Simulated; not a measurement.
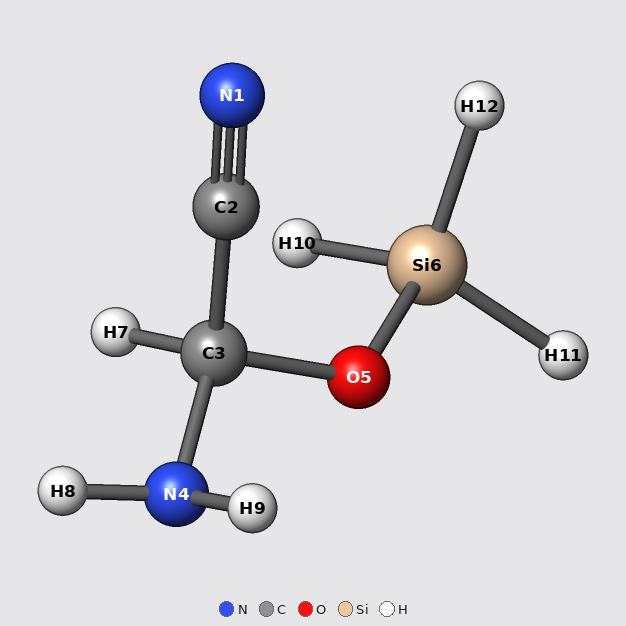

Sticks follow a distance rule. Harmonic vibrations computed with RKS PBE0-D4/def2-TZVP at a stationary point of the same level.

**Minimum or transition state?**

A minimum: no imaginary frequency, and the lowest mode lies at 37 cm⁻¹.

**List the wavenumbers.**

30 modes: 37, 94, 142, 207, 215, 263, 423, 572, 600, 712, 724, 790, 824, 936, 937, 955, 970, 1080, 1188, 1257, 1353, 1413, 1651, 2216, 2238, 2272, 2362, 3015, 3541, 3635 cm⁻¹.

Run time: the PBE0-D4/def2-TZVP vibrational analysis behind this (12 atoms in its input) took 3 min (wall time) on 4 threads (processor not recorded). The program was a development build.
